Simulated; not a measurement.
**Geometry relaxation of TiC**

The run: geometry relaxation of TiC (2 atoms in the cell). Method and program: DFT, PBE, PAW with the program's default frozen-core files, scalar-relativistic, no spin polarisation.

The structure was built on a prototype by a generator; it need not be a known phase. It belongs to a series of runs on one base structure; here: bulk cell relaxed.

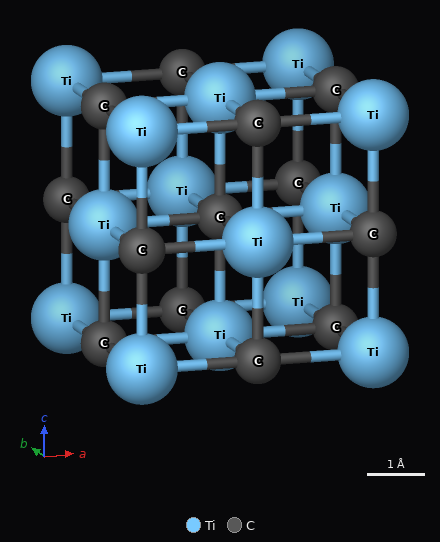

*The starting structure (ball-and-stick view of the cell 4 times as large as that of the calculation, set on its symmetry axes, seen slightly off an axis).*

Near neighbours in the crystal (not all of them lie inside the picture): Ti has 6 C at 2.15 Å; C has 6 Ti at 2.15 Å.

**Input file**
```yaml
crystal:
  lattice:
    - [0.0, 2.15443469, 2.15443469]
    - [2.15443469, 0.0, 2.15443469]
    - [2.15443469, 2.15443469, 0.0]
  atoms:
    - { symbol: Ti, position: [0.0, 0.0, 0.0] }
    - { symbol: C, position: [0.5, 0.5, 0.5] }
kpoints:
  mp_grid: { grid: [17, 17, 17] }
scf:
  occupations: { method: fermi_dirac, width: 0.05 }
hamiltonian:
  xc: pbe
  pseudopotentials: { kind: paw }
output:
  forces: true
  stress: true
relax:
  f_tol: 0.005
  max_steps: 40
  cell: {}
```

Launched with:
```bash
dft run input.yaml --threads 3 --pin off --max-ram 8192MiB --backend cpu --events-out ev --progress --plain --runs-dir out
```

**What the program printed**
```
Engine: dft, x86_64-unknown-linux-gnu
Pseudopotentials: kind: paw
Pseudopotential: Ti, paw, valence charge 12, recommended cutoff 420 eV (normal), Ti.paw
Pseudopotential: C, paw, valence charge 4, recommended cutoff 420 eV (normal), C.paw
Functional definition: PBE
  parameter kappa = 0.804
  parameter beta = 0.06672455060314922
  exchange = pbe_x(kappa = kappa, mu = beta*pi^2/3)
  correlation = pbe_c(beta = beta)
Crystal: 2 atoms, lattice volume = 20.000 Å³
Basis set: ecut = 420 eV, 387 PW (Γ), exchange–correlation on 48×48×48 points (8 copies of the dense FFT grid, shifted against one another)
Bands: 12, of which v1, the nominal top of the filled ones, is band 8 counted from 1 (7 counted from 0)
Symmetry: 48 space group operations
Space group: Fm-3m (ITA 225), of the structure as read, at distance tolerance 2.7e-5 Å
k-points: 165 of 4913
Non-local potential: Ti, projectors of the file, l = 0: 3, l = 1: 2, l = 2: 3, l = 3: 1
Non-local potential: C, projectors of the file, l = 0: 2, l = 1: 2, l = 2: 1
PAW form: soft (Blöchl's): semilocal exchange-correlation on the pseudo side does not see the compensation charge
PAW one-centre angular grid: Ti, 590 points (default); XC on 64 Gauss nodes
PAW one-centre angular grid: C, 110 points (default); XC on 64 Gauss nodes
Initial density: superposition of atomic densities (neutral atoms: chi_scale 0, normalization atom), corrected by the library's trained network
Initial wavefunctions: pseudopotential atomic-orbital guess
Functional: x = pbe(κ = 0.804, μ = 0.2195149727645171), c = pbe(β = 0.06672455060314922)
SCF iter   1: F=—  HF=-2752.269028 eV  |F-HF|=—  |Δ(HF+E_count)|=         —  Δρ=3.75e-3  dr2=2.06e-3  ethr=1.77e-3  ⟨swp⟩=4.3  Hψ=9816  notcnv=0
preconditioner: auto → none  [metal: Δε(μ)=0.052 eV  Ē_g=7.960 eV  σ=0.050 eV  W_gap=0.26  n_scr=8 (ndim 8)  ℏωp=23.5 eV  f_vac=0.000  D(μ)=0.34/eV (n_scr^D=0)  sad-step TF]
SCF iter   2: F=—  HF=-2752.268558 eV  |F-HF|=—  |Δ(HF+E_count)|=   4.69e-4  Δρ=2.39e-3  dr2=9.64e-4  ethr=1.29e-5  ⟨swp⟩=1.0  Hψ=3300  notcnv=0
SCF iter   3: F=—  HF=-2752.268437 eV  |F-HF|=—  |Δ(HF+E_count)|=   1.22e-4  Δρ=1.82e-4  dr2=1.97e-6  ethr=6.03e-6  ⟨swp⟩=2.1  Hψ=2263  notcnv=0
SCF iter   4: F=—  HF=-2752.268438 eV  |F-HF|=—  |Δ(HF+E_count)|=   9.02e-7  Δρ=3.95e-5  dr2=1.65e-7  ethr=1.23e-8  ⟨swp⟩=2.0  Hψ=3173  notcnv=0
iter 5 did not close the SCF: its close was put off for the readings that it lacked (scf_convergence_deferred on its scf_iter line)
SCF iter   5: F=-2752.268438 eV  HF=-2752.268438 eV  |F-HF|=7.09e-10  |Δ(HF+E_count)|=   4.85e-8  Δρ=7.26e-6  dr2=7.15e-9  ethr=1.03e-9  ⟨swp⟩=2.0  Hψ=3204  notcnv=0
SCF iter   6: F=-2752.268438 eV  HF=-2752.268438 eV  |F-HF|=1.91e-11  |Δ(HF+E_count)|=   2.08e-9  Δρ=6.00e-7  dr2=3.58e-11  ethr=4.47e-11  ⟨swp⟩=2.0  Hψ=6237  notcnv=0
SCF 1 converged in 6 iterations: F = -2752.268438 eV  dr2 = 3.58e-11
  greatest PAW one-centre occupation: 0.999 electrons in one spin orbital (limit 2), on the Ti atom at site 0 (counted from 0), in its partial waves of l = 0
relax step   1: F+E_penalty+E_count = -2752.26843751 eV  Δ(F+E_penalty+E_count) = +0.000e0 eV  max|allowed force component| = 2.334e-30 eV/Å  Δτ_max = 0.0000 Å  P = +4.339 GPa  Ω = 20.000 Å³  (6 SCF iters, dr2 threshold 1.00e-7 eV, accepted)
Crystal: 2 atoms, lattice volume = 20.289 Å³
Basis set: ecut = 420 eV, 411 PW (Γ), exchange–correlation on 48×48×48 points (8 copies of the dense FFT grid, shifted against one another)
Initial density: handed on by an earlier stage of this run
Initial wavefunctions: those handed on with the density
iter 1 solved again at ethr=2.12e-5 eV; its pass at ethr=3.10e-3 eV (dr2=3.39e-3 eV) is discarded
SCF iter   1: F=—  HF=-2752.272897 eV  |F-HF|=—  |Δ(HF+E_count)|=         —  Δρ=3.37e-3  dr2=3.01e-3  ethr=2.12e-5  ⟨swp⟩=1.0  Hψ=12186  notcnv=0
preconditioner: auto → none  [metal: Δε(μ)=0.053 eV  Ē_g=7.867 eV  σ=0.050 eV  W_gap=0.26  n_scr=8 (ndim 8)  ℏωp=23.3 eV  f_vac=0.000  D(μ)=0.34/eV (n_scr^D=0)]
SCF iter   2: F=—  HF=-2752.272418 eV  |F-HF|=—  |Δ(HF+E_count)|=   4.79e-4  Δρ=1.24e-3  dr2=4.26e-4  ethr=1.88e-5  ⟨swp⟩=1.7  Hψ=2156  notcnv=0
SCF iter   3: F=—  HF=-2752.272339 eV  |F-HF|=—  |Δ(HF+E_count)|=   7.95e-5  Δρ=1.15e-4  dr2=2.84e-6  ethr=2.66e-6  ⟨swp⟩=1.9  Hψ=2261  notcnv=0
SCF iter   4: F=—  HF=-2752.272338 eV  |F-HF|=—  |Δ(HF+E_count)|=   6.87e-7  Δρ=2.81e-5  dr2=5.96e-8  ethr=1.78e-8  ⟨swp⟩=2.3  Hψ=2541  notcnv=0
iter 5 did not close the SCF: its close was put off for the readings that it lacked (scf_convergence_deferred on its scf_iter line)
SCF iter   5: F=-2752.272338 eV  HF=-2752.272338 eV  |F-HF|=1.16e-10  |Δ(HF+E_count)|=   7.01e-8  Δρ=1.77e-6  dr2=1.80e-10  ethr=3.73e-10  ⟨swp⟩=2.5  Hψ=3055  notcnv=0
SCF iter   6: F=-2752.272338 eV  HF=-2752.272338 eV  |F-HF|=8.64e-12  |Δ(HF+E_count)|=  1.85e-10  Δρ=3.46e-7  dr2=1.02e-11  ethr=1.13e-12  ⟨swp⟩=1.0  Hψ=5941  notcnv=0
SCF 2 converged in 6 iterations: F = -2752.272338 eV  dr2 = 1.02e-11
relax step   2: F+E_penalty+E_count = -2752.27233790 eV  Δ(F+E_penalty+E_count) = -3.900e-3 eV  max|allowed force component| = 1.734e-30 eV/Å  Δτ_max = 0.0000 Å  P = +0.571 GPa  Ω = 20.289 Å³  energy of the carried Pulay correction = -4.956e-4 eV  (6 SCF iters, dr2 threshold 2.00e-7 eV, accepted)
Crystal: 2 atoms, lattice volume = 20.334 Å³
iter 1 solved again at ethr=5.05e-7 eV; its pass at ethr=3.10e-3 eV (dr2=8.08e-5 eV) is discarded
SCF iter   1: F=—  HF=-2752.272356 eV  |F-HF|=—  |Δ(HF+E_count)|=         —  Δρ=5.12e-4  dr2=6.98e-5  ethr=5.05e-7  ⟨swp⟩=1.0  Hψ=11518  notcnv=0
preconditioner: auto → none  [metal: Δε(μ)=0.056 eV  Ē_g=7.869 eV  σ=0.050 eV  W_gap=0.27  n_scr=8 (ndim 8)  ℏωp=23.3 eV  f_vac=0.000  D(μ)=0.34/eV (n_scr^D=0)]
SCF iter   2: F=—  HF=-2752.272345 eV  |F-HF|=—  |Δ(HF+E_count)|=   1.04e-5  Δρ=1.89e-4  dr2=9.85e-6  ethr=4.36e-7  ⟨swp⟩=1.7  Hψ=2164  notcnv=0
iter 3 did not close the SCF: its close was put off for the readings that it lacked (scf_convergence_deferred on its scf_iter line)
SCF iter   3: F=-2752.272343 eV  HF=-2752.272343 eV  |F-HF|=3.50e-8  |Δ(HF+E_count)|=   1.84e-6  Δρ=1.75e-5  dr2=6.56e-8  ethr=6.15e-8  ⟨swp⟩=1.9  Hψ=2244  notcnv=0
iter 4 did not close the SCF: its close was put off for the readings that it lacked (scf_convergence_deferred on its scf_iter line)
SCF iter   4: F=-2752.272343 eV  HF=-2752.272343 eV  |F-HF|=1.32e-9  |Δ(HF+E_count)|=   2.19e-9  Δρ=4.33e-6  dr2=1.49e-9  ethr=4.10e-10  ⟨swp⟩=2.3  Hψ=2516  notcnv=0
iter 5 did not close the SCF: its close was put off for the readings that it lacked (scf_convergence_deferred on its scf_iter line)
SCF iter   5: F=-2752.272343 eV  HF=-2752.272343 eV  |F-HF|=1.82e-12  |Δ(HF+E_count)|=   1.67e-9  Δρ=3.16e-7  dr2=1.03e-11  ethr=9.32e-12  ⟨swp⟩=2.5  Hψ=3016  notcnv=0
SCF iter   6: F=-2752.272343 eV  HF=-2752.272343 eV  |F-HF|=1.82e-12  |Δ(HF+E_count)|=  4.55e-12  Δρ=5.46e-8  dr2=4.55e-13  ethr=1.00e-12  ⟨swp⟩=1.0  Hψ=4620  notcnv=0
SCF 3 converged in 6 iterations: F = -2752.272343 eV  dr2 = 4.55e-13
relax step   3: F+E_penalty+E_count = -2752.27234341 eV  Δ(F+E_penalty+E_count) = -5.504e-6 eV  max|allowed force component| = 5.916e-30 eV/Å  Δτ_max = 0.0000 Å  P = +0.014 GPa  Ω = 20.334 Å³  energy of the carried Pulay correction = -5.713e-4 eV  (6 SCF iters, dr2 threshold 2.00e-7 eV, accepted)
Initial wavefunctions: pseudopotential atomic-orbital guess (no wavefunctions were taken with the density)
iter 1 solved again at ethr=2.40e-9 eV; its pass at ethr=3.10e-3 eV (dr2=3.84e-7 eV) is discarded
SCF iter   1: F=—  HF=-2752.272956 eV  |F-HF|=—  |Δ(HF+E_count)|=         —  Δρ=1.29e-4  dr2=2.84e-7  ethr=2.40e-9  ⟨swp⟩=2.8  Hψ=15073  notcnv=0
preconditioner: auto → none  [metal: Δε(μ)=0.056 eV  Ē_g=7.872 eV  σ=0.050 eV  W_gap=0.27  n_scr=8 (ndim 8)  ℏωp=23.3 eV  f_vac=0.000  D(μ)=0.34/eV (n_scr^D=0)]
SCF iter   2: F=—  HF=-2752.272962 eV  |F-HF|=—  |Δ(HF+E_count)|=   6.21e-6  Δρ=6.40e-5  dr2=4.93e-8  ethr=1.78e-9  ⟨swp⟩=2.0  Hψ=2399  notcnv=0
SCF iter   3: F=—  HF=-2752.272964 eV  |F-HF|=—  |Δ(HF+E_count)|=   1.84e-6  Δρ=6.49e-6  dr2=6.96e-10  ethr=3.08e-10  ⟨swp⟩=2.0  Hψ=2637  notcnv=0
iter 4 did not close the SCF: its close was put off for the readings that it lacked (scf_convergence_deferred on its scf_iter line)
SCF iter   4: F=-2752.272964 eV  HF=-2752.272964 eV  |F-HF|=5.87e-11  |Δ(HF+E_count)|=   1.73e-8  Δρ=5.84e-7  dr2=1.82e-11  ethr=4.35e-12  ⟨swp⟩=2.0  Hψ=2679  notcnv=0
iter 5 did not close the SCF: its close was put off for the readings that it lacked (scf_convergence_deferred on its scf_iter line)
SCF iter   5: F=-2752.272964 eV  HF=-2752.272964 eV  |F-HF|=1.36e-12  |Δ(HF+E_count)|=  6.23e-11  Δρ=8.30e-8  dr2=5.61e-13  ethr=1.00e-12  ⟨swp⟩=1.0  Hψ=1980  notcnv=0
iter 6 did not close the SCF: its close was put off for the readings that it lacked (scf_convergence_deferred on its scf_iter line)
SCF iter   6: F=-2752.272964 eV  HF=-2752.272964 eV  |F-HF|=0.00e0  |Δ(HF+E_count)|=  1.36e-12  Δρ=5.39e-9  dr2=2.71e-15  ethr=1.00e-12  ⟨swp⟩=1.0  Hψ=1980  notcnv=0
iter 7 did not close the SCF: its close was put off for the readings that it lacked (scf_convergence_deferred on its scf_iter line)
SCF iter   7: F=-2752.272964 eV  HF=-2752.272964 eV  |F-HF|=4.55e-13  |Δ(HF+E_count)|=  4.55e-13  Δρ=3.15e-9  dr2=2.45e-15  ethr=1.00e-12  ⟨swp⟩=1.0  Hψ=1980  notcnv=0
SCF iter   8: F=-2752.272964 eV  HF=-2752.272964 eV  |F-HF|=4.55e-13  |Δ(HF+E_count)|=    0.00e0  Δρ=6.72e-10  dr2=7.67e-17  ethr=1.00e-12  ⟨swp⟩=2.1  Hψ=5009  notcnv=0
SCF 4 converged in 8 iterations: F = -2752.272964 eV  dr2 = 7.67e-17
relax step   4: F+E_penalty+E_count = -2752.27296419 eV  Δ(F+E_penalty+E_count) = -6.208e-4 eV  max|allowed force component| = 5.522e-30 eV/Å  Δτ_max = 0.0000 Å  P = +0.049 GPa  Ω = 20.334 Å³  stress off target by 4.87e-2 GPa  SCF on the basis re-selected at this cell (its energy is not comparable with the rows above)  (8 SCF iters)
```

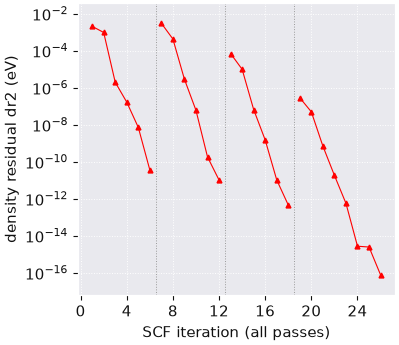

*Convergence of the self-consistent field: density residual dr2 against the SCF iteration. The dotted lines part the SCF passes of the relaxation: geometry steps, rejected trials and re-solves on a re-selected basis.*

The passes take 6, 6, 6 and 8 iterations.

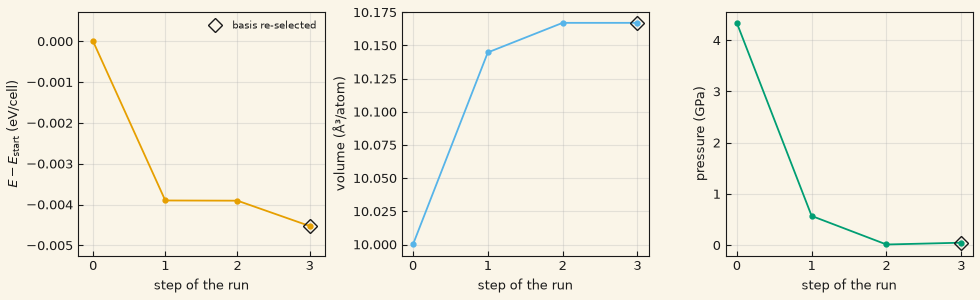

*Progress of the relaxation, step by step (the first geometry is step 0 here and step 1 in the log).*

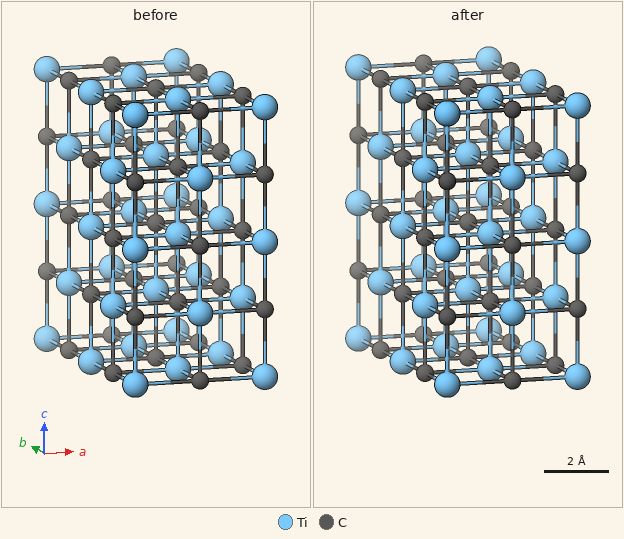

*Before (left) and after (right) the relaxation, at one scale (ball-and-stick view of the cell 4 times as large as that of the calculation, set on its symmetry axes, repeated 1 × 2 × 2, seen slightly off an axis).*

The atoms keep their places relative to the cell (all moves are under 0.005 Å). The volume changes by +1.7 %, with a = b = c 4.309 → 4.333 Å (+0.6 %). Among the contacts that change: Ti1–C2 2.154 → 2.166 Å. The space group stays Fm-3m (No. 225). After 2 geometry steps the energy has fallen by 3.9 meV per cell of the calculation. All forces vanish by symmetry, so only the cell relaxes. The pressure goes from 4.34 to 0.05 GPa. A last SCF at the same geometry on a re-selected plane-wave basis shifts the energy by −0.6 meV per cell of the calculation. (Atoms are counted from 1 in the order of the input.)

```
basis re-selected at this cell: Δ(F+E_penalty+E_count) = -6.208e-4 eV, ΔP = +0.035 GPa vs the last step (what re-selecting the basis moved, of the pressure what is left beyond the Pulay correction that the steps carried, after the strain that the cell walked since its last selection, with what the two solves' SCF thresholds leave and, on support functions, any second-order correction that the steps lacked; it is no measure of the basis error at this ecutwfc). This SCF's stress stands 4.87e-2 GPa from its target on what of the cell is left free (relax.cell.stress_tol is 5.00e-2 GPa) and its largest allowed force component is 5.52e-30 eV/Å (relax.f_tol is 5.00e-3 eV/Å): within both
SCF converged after 8 iterations
Free energy (F): -2752.272964 eV
Harris-Foulkes:  -2752.272964 eV  (|F-HF|=4.55e-13)
Internal energy: -2752.270231 eV  (E = F + TS)
E sigma→0 (E₀):  -2752.271598 eV
Entropy (-TS):   -0.002733 eV (-1.367 meV/atom)
Fermi energy:    14.680878 eV
--- Per-component energies (eV) ---
  E_band       = -111.171788
  E_kinetic    = 362.278993
  E_local      = -775.924862  (includes V_loc(G=0)·N_el)
  E_nonlocal   = 31.954615
  E_hartree    = 314.906736
  E_xc         = -147.406176
  E_vxc        = -184.082245  (∫ρ·V_xc dr)
  E_paw        = -1145.230642  (= ΣΔE_a)
  E_vpaw       = -175.211912  (= ΣTr[D̂ρ^β])
  E_aug_tail   = 0.000151  (compensation charges beyond the density's cutoff)
  E_ewald      = -1392.849046
  E_smearing   = -0.002733  (= −TS)
  E_closure    = 0.000000  (closes the sum)
  Σ components = -2752.272964   (vs F -2752.272964, Δ=0.00e0)
--- Forces (eV/Å), atoms counted from 1 ---
  atom   1  Ti    -0.00000000     0.00000000    -0.00000000
  atom   2  C      0.00000000    -0.00000000    -0.00000000
  max |Σ_I F_I| component: 3.68e-30 eV/Å
--- Stress (GPa, compression-positive) ---
        0.048714      -0.000000      -0.000000
       -0.000000       0.048714      -0.000000
       -0.000000      -0.000000       0.048714
  P = ⅓ Tr σ = 0.0487 GPa (0.487 kbar)
--- Relaxed structure (3 steps of the walk, 3 accepted, 1 SCFs on fresh bases) ---
  F+E_penalty+E_count = -2752.27296419 eV   max|allowed force component| = 5.522e-30 eV/Å   (the final SCF, on the basis selected at the relaxed cell)
  cell:  # Å, volume = 20.3341 Å³
    - [4.45845052878364e-34, 2.1663639417323424, 2.1663639417323424]
    - [2.1663639417323424, -4.139989776727667e-34, 2.1663639417323424]
    - [2.1663639417323424, 2.1663639417323424, 9.490130411268038e-34]
  atoms:
    - { symbol: Ti, position: [-1.9205688313964148e-36, 2.4443603308683234e-36, 5.121516883724055e-36] }
    - { symbol: C, position: [0.49999999999999994, 0.49999999999999994, 0.49999999999999994] }
```

**Trajectory as extended XYZ (Å, eV, eV/Å), 4 frames, from step=1 to step=4**
```
2
Lattice="0.0000 2.1544 2.1544 2.1544 0.0000 2.1544 2.1544 2.1544 0.0000" Properties=species:S:1:pos:R:3:forces:R:3 step=1 energy=-2752.26844 pressure_GPa=4.34
Ti    0.0000    0.0000    0.0000    0.0000   0.0000   0.0000
C     2.1544    2.1544    2.1544    0.0000   0.0000   0.0000
2
Lattice="0.0000 2.1648 2.1648 2.1648 0.0000 2.1648 2.1648 2.1648 0.0000" Properties=species:S:1:pos:R:3:forces:R:3 step=2 energy=-2752.27234 pressure_GPa=0.57
Ti    0.0000    0.0000    0.0000    0.0000   0.0000   0.0000
C     2.1648    2.1648    2.1648    0.0000   0.0000   0.0000
2
Lattice="0.0000 2.1664 2.1664 2.1664 0.0000 2.1664 2.1664 2.1664 0.0000" Properties=species:S:1:pos:R:3:forces:R:3 step=3 energy=-2752.27234 pressure_GPa=0.01
Ti    0.0000    0.0000    0.0000    0.0000   0.0000   0.0000
C     2.1664    2.1664    2.1664    0.0000   0.0000   0.0000
2
Lattice="0.0000 2.1664 2.1664 2.1664 0.0000 2.1664 2.1664 2.1664 0.0000" Properties=species:S:1:pos:R:3:forces:R:3 step=4 energy=-2752.27296 pressure_GPa=0.05
Ti    0.0000    0.0000    0.0000    0.0000   0.0000   0.0000
C     2.1664    2.1664    2.1664    0.0000   0.0000   0.0000
```

**Key numbers**

| quantity | value |
| --- | --- |
| outcome | converged |
| space group (tolerance 0.01 Å) | Fm-3m (225) |
| electrons treated | 16 |
| free energy | −2752.2730 eV |
| Fermi energy | 14.681 eV |
| pressure | 0.05 GPa |
| final volume | 20.33 Å³ |
| largest force (length of the vector) at the end | under 0.001 eV/Å |
| final cell | a = 3.064 Å, b = 3.064 Å, c = 3.064 Å, α = 60.00°, β = 60.00°, γ = 60.00° |
| hardware | 3 threads of Intel Xeon (Sapphire Rapids), 64 GiB of memory available, shared host |
| wall time | 3 s (CPU time 7.3 s) |
| peak memory | 0.4 GiB |
